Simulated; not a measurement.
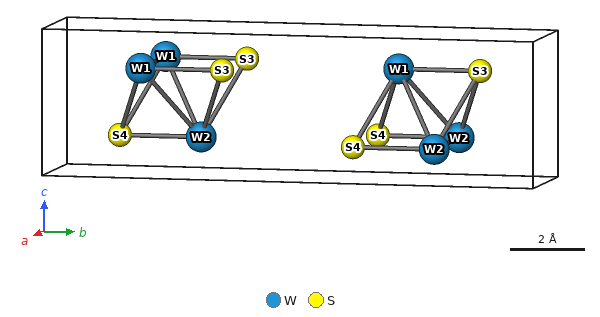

**Figure 1.** The input geometry (ball-and-stick view of the cell 2 times as large as that of the calculation, set on its symmetry axes, seen slightly off an axis; atoms are numbered from 1 in the order of the input).

# Single-point calculation, with input and output: WS

System: WS (Cmcm, 4 atoms in the cell).
Method: DFT, PBE, plane waves, PAW, no spin polarisation.

The structure was made by swapping elements on the sites of another compound; it need not be a known phase. Figures and captions count atoms from 1; the log counts them from 0 in places.

Input file:
```yaml
crystal:
  lattice:
    - [1.4669094087, -6.8590971339, 0.0]
    - [1.4669094087, 6.8590971339, 0.0]
    - [0.0, 0.0, 4.0117113011]
  atoms:
    - { symbol: W, position: [0.7987919011, 0.2012080989, 0.75] }
    - { symbol: W, position: [0.2012080989, 0.7987919011, 0.25] }
    - { symbol: S, position: [0.6333050592, 0.3666949408, 0.75] }
    - { symbol: S, position: [0.3666949408, 0.6333050592, 0.25] }
basis:
  ecutwfc: 420
kpoints:
  mp_grid: { grid: [16, 16, 12] }
hamiltonian:
  xc: pbe
scf:
  occupations: { method: gaussian, width: 0.1 }
  mixing: { algorithm: anderson, beta: 0.2, ndim: 4 }
output:
  forces: true
  eigenvalues: true
  stress: true
```

Run on 1 thread of Intel Xeon (Sapphire Rapids), 32 GiB of memory available, shared host.

Launch command:
```bash
dft run input.yaml --threads 1 --pin off --max-ram 2560MiB --backend cpu --events-out ev --progress --plain --runs-dir out
```

What the program printed:
```
basis.fft_grid_basis auto: the FFT boxes are laid along the combinations [[1, 1, 0], [0, 1, 0], [0, 0, 1]] of the cell's own vectors, 2.934, 7.014 and 4.012 Å long. The dense box has 20×48×27 points. Along the cell's own vectors, as sized, it would have 48×48×27, 2.40 times as many. Of the 8 symmetry operations that the crystal satisfies within crystal.symmetry.tolerance (time reversal apart; of a slab, those that keep its plane) the dense box along the cell's own vectors carries 8, and the one as laid loses 4 of those. basis.fft_grid_basis: typed keeps the cell's own vectors: state it where this run's energies or levels are differenced outside the engine with another run's, or held beside a run that keeps those vectors.
Engine: dft, x86_64-unknown-linux-gnu
Pseudopotentials: kind: paw
Pseudopotential: W, paw, valence charge 14, recommended cutoff 420 eV (normal), W.paw
Pseudopotential: S, paw, valence charge 6, recommended cutoff 420 eV (normal), S.paw
Functional definition: PBE
  parameter kappa = 0.804
  parameter beta = 0.06672455060314922
  exchange = pbe_x(kappa = kappa, mu = beta*pi^2/3)
  correlation = pbe_c(beta = beta)
Crystal: 4 atoms, lattice volume = 80.729 Å³
Basis set: ecut = 420 eV, 1579 PW (Γ), FFT grids on a1+a2, a2, a3, exchange–correlation on 40×96×54 points (8 copies of the dense FFT grid, shifted against one another)
Bands: 24, of which v1, the nominal top of the filled ones, is band 20 counted from 1 (19 counted from 0)
Symmetry: 8 space group operations
Space group: Cmcm (ITA 63), of the structure as read, at distance tolerance 4.3e-5 Å
k-points: 511 of 3072
Non-local potential: W, projectors of the file, l = 0: 3, l = 1: 2, l = 2: 2, l = 3: 1
Non-local potential: S, projectors of the file, l = 0: 2, l = 1: 2, l = 2: 2
PAW form: soft (Blöchl's): semilocal exchange-correlation on the pseudo side does not see the compensation charge
PAW one-centre angular grid: W, 590 points (default); XC on 64 Gauss nodes
PAW one-centre angular grid: S, 110 points (default); XC on 64 Gauss nodes
Initial density: superposition of atomic densities (neutral atoms: chi_scale 0, normalization atom), corrected by the library's trained network
Initial wavefunctions: pseudopotential atomic-orbital guess
Functional: x = pbe(κ = 0.804, μ = 0.2195149727645171), c = pbe(β = 0.06672455060314922)
SCF iter   1: F=—  HF=-22573.103197 eV  |F-HF|=—  |Δ(HF+E_count)|=         —  Δρ=1.27e-2  dr2=2.91e-1  ethr=1.77e-3  ⟨swp⟩=6.6  Hψ=59957  notcnv=0
preconditioner: auto → LDOS  [metal: Δε(μ)=0.015 eV  Ē_g=7.063 eV  σ=0.100 eV  W_gap=0.08  n_scr=18 (ndim 4)  ℏωp=20.2 eV  f_vac=0.135  D(μ)=1.74/eV (n_scr^D=10)  β=0.2 kept]
SCF iter   2: F=—  HF=-22573.070769 eV  |F-HF|=—  |Δ(HF+E_count)|=   3.24e-2  Δρ=9.43e-3  dr2=1.34e-1  ethr=7.27e-4  ⟨swp⟩=1.1  Hψ=16384  notcnv=0  κ⁻¹=1.0e0(r=1)
SCF iter   3: F=—  HF=-22573.049628 eV  |F-HF|=—  |Δ(HF+E_count)|=   2.11e-2  Δρ=3.35e-3  dr2=7.07e-3  ethr=3.35e-4  ⟨swp⟩=2.1  Hψ=19384  notcnv=0  κ⁻¹=4.0e-5(r=2)
SCF iter   4: F=—  HF=-22573.055205 eV  |F-HF|=—  |Δ(HF+E_count)|=   5.58e-3  Δρ=3.04e-3  dr2=2.74e-2  ethr=1.77e-5  ⟨swp⟩=3.3  Hψ=26047  notcnv=0  κ⁻¹=3.3e-5(r=3)
SCF iter   5: F=—  HF=-22573.049180 eV  |F-HF|=—  |Δ(HF+E_count)|=   6.03e-3  Δρ=7.24e-4  dr2=2.48e-4  ethr=1.77e-5  ⟨swp⟩=2.7  Hψ=25766  notcnv=0  κ⁻¹=1.6e-4(r=3)
SCF iter   6: F=—  HF=-22573.049282 eV  |F-HF|=—  |Δ(HF+E_count)|=   1.03e-4  Δρ=1.92e-4  dr2=1.42e-5  ethr=6.19e-7  ⟨swp⟩=2.0  Hψ=18798  notcnv=0  κ⁻¹=2.7e-3(r=3)
SCF iter   7: F=—  HF=-22573.049261 eV  |F-HF|=—  |Δ(HF+E_count)|=   2.13e-5  Δρ=9.51e-5  dr2=3.84e-6  ethr=3.55e-8  ⟨swp⟩=2.4  Hψ=20968  notcnv=0  defer=8  κ⁻¹=8.8e-6(r=3)
SCF iter   8: F=—  HF=-22573.049266 eV  |F-HF|=—  |Δ(HF+E_count)|=   4.49e-6  Δρ=3.14e-5  dr2=6.64e-7  ethr=9.60e-9  ⟨swp⟩=2.1  Hψ=18228  notcnv=0  defer=8  κ⁻¹=4.5e-3(r=3)
SCF iter   9: F=—  HF=-22573.049266 eV  |F-HF|=—  |Δ(HF+E_count)|=   5.93e-7  Δρ=2.02e-5  dr2=2.26e-7  ethr=1.66e-9  ⟨swp⟩=2.0  Hψ=17025  notcnv=0  defer=8  κ⁻¹=9.5e-3(r=3)
SCF iter  10: F=—  HF=-22573.049266 eV  |F-HF|=—  |Δ(HF+E_count)|=   1.01e-7  Δρ=1.55e-5  dr2=1.14e-7  ethr=2.50e-10  ⟨swp⟩=6.2  Hψ=52531  notcnv=0  κ⁻¹=1.9e-3(r=3)
SCF iter  11: F=-22573.049266 eV  HF=-22573.049266 eV  |F-HF|=6.75e-9  |Δ(HF+E_count)|=   6.62e-8  Δρ=5.02e-6  dr2=8.57e-9  ethr=2.50e-10  ⟨swp⟩=5.6  Hψ=49623  notcnv=0
SCF 1 converged in 11 iterations: F = -22573.049266 eV  dr2 = 8.57e-9
  greatest PAW one-centre occupation: 0.999 electrons in one spin orbital (limit 2), on the W atom at site 1 (counted from 0), in its partial waves of l = 0
```

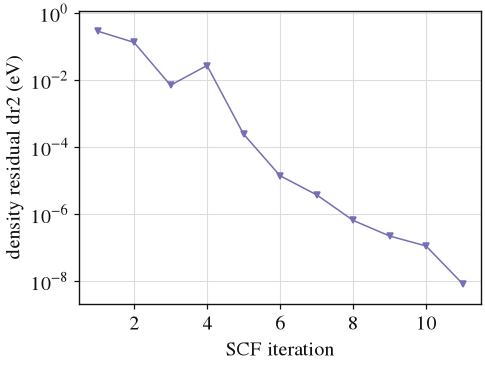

**Figure 2.** Convergence of the self-consistent field: density residual dr2 against the SCF iteration. The residual comes down, with one marked jump up, by a factor of about 4, at step 4.

```
SCF converged after 11 iterations
Stability not checked: this state was not tested for a lower state beside it, because the mixer in use, unlike msr1, does not test its closes by its own steps (another_mixer; see scf.mixing.algorithm and scf.lower_state_search)
Free energy (F): -22573.049266 eV
Harris-Foulkes:  -22573.049266 eV  (|F-HF|=6.75e-9)
Internal energy: -22573.040049 eV  (E = F + TS)
E sigma→0 (E₀):  -22573.044658 eV
Entropy (-TS):   -0.009217 eV (-2.304 meV/atom)
Fermi energy:    11.943141 eV
--- Per-component energies (eV) ---
  E_band       = -409.066070
  E_kinetic    = 1119.305071
  E_local      = -3987.788763  (includes V_loc(G=0)·N_el)
  E_nonlocal   = 61.114528
  E_hartree    = 1656.290984
  E_xc         = -728.067542
  E_vxc        = -652.601582  (∫ρ·V_xc dr)
  E_paw        = -18326.809446  (= ΣΔE_a)
  E_vpaw       = -261.674031  (= ΣTr[D̂ρ^β])
  E_aug_tail   = -0.000117  (compensation charges beyond the density's cutoff)
  E_ewald      = -2367.084764
  E_smearing   = -0.009217  (= −TS)
  E_closure    = -0.000000  (closes the sum)
  Σ components = -22573.049266   (vs F -22573.049266, Δ=0.00e0)
--- Forces (eV/Å), atoms counted from 1 ---
  atom   1  W      0.00000000    -0.00032667     0.00000000
  atom   2  W      0.00000000     0.00032667     0.00000000
  atom   3  S      0.00000000    -0.00082624     0.00000000
  atom   4  S      0.00000000     0.00082624     0.00000000
  max |Σ_I F_I| component: 0.00e0 eV/Å
--- Stress (GPa, compression-positive) ---
       -0.016693       0.000000       0.000000
        0.000000       0.000725       0.000000
        0.000000       0.000000      -0.000019
  P = ⅓ Tr σ = -0.0053 GPa (-0.053 kbar)
--- Band table (eV; the first three rows and the last of 511) ---
  k-point 0: bands = ["-62.0923", "-62.0097", "-26.6330", "-26.5701", "-26.4656", "-26.2109", "-25.9525", "-25.9484", "-3.4648", "-2.6830", "5.6459", "6.1813", "6.5449", "7.2664", "7.5574", "9.5539", "10.0498", "10.1946", "11.2835", "11.3517", "12.1851", "12.7071", "13.4856", "13.6877"]
  k-point 1: bands = ["-62.0909", "-62.0111", "-26.6369", "-26.5979", "-26.4311", "-26.2064", "-25.9574", "-25.9529", "-3.4193", "-2.6678", "5.4468", "6.2042", "6.6127", "6.9324", "7.8016", "9.7081", "9.9891", "10.0469", "11.1998", "11.5992", "12.1204", "12.7127", "13.5652", "13.7774"]
  k-point 2: bands = ["-62.0867", "-62.0152", "-26.6482", "-26.6417", "-26.3677", "-26.1933", "-25.9719", "-25.9660", "-3.2904", "-2.6263", "5.0177", "6.1427", "6.5146", "6.7463", "8.1283", "9.6639", "10.0172", "10.0782", "10.8228", "11.9522", "12.2505", "12.7855", "13.6411", "14.0854"]
  k-point 510: bands = ["-62.0509", "-62.0509", "-26.7113", "-26.7113", "-26.1158", "-26.1158", "-26.0796", "-26.0796", "-2.5586", "-2.5586", "4.0793", "4.0793", "7.0962", "7.0962", "9.3759", "9.3759", "9.7036", "9.7036", "10.9016", "10.9016", "13.6690", "13.6690", "13.9112", "13.9112"]
```

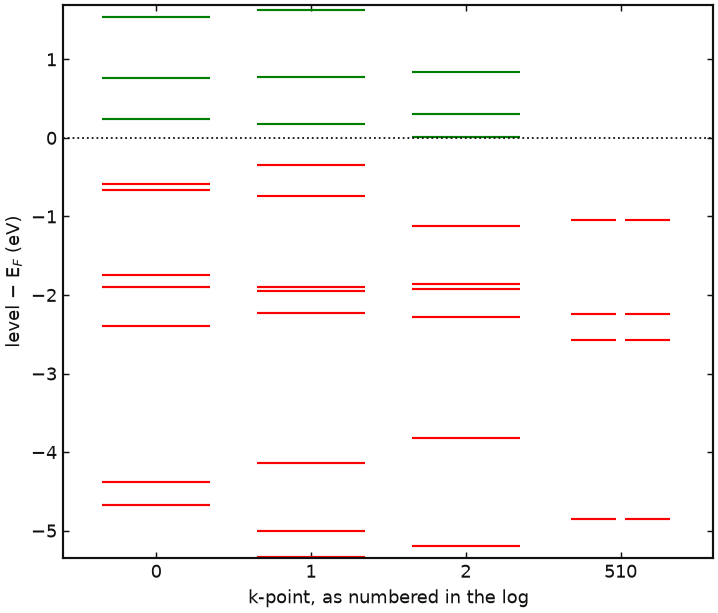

**Figure 3.** Kohn–Sham levels near the Fermi level (dotted) at the few k-points that the log prints; levels within 0.02 eV of each other stand side by side. The system is metallic on the full mesh.

Results in brief:

| quantity | value |
| --- | --- |
| outcome | converged |
| space group (tolerance 0.01 Å) | Cmcm (63) |
| electrons treated | 40 |
| free energy | −22573.0493 eV |
| Fermi energy | 11.943 eV |
| gap on the k-point mesh | none (metallic) |
| pressure | −0.01 GPa |
| largest force (length of the vector) | 0.001 eV/Å |
| wall time | 30 s |
| peak memory | 0.94 GiB |

Settings chosen away from the usual ones: scf.mixing.algorithm set to anderson; scf.mixing.beta set to 0.2; scf.mixing.ndim set to 4. Spin–orbit coupling is left out, which matters for W.
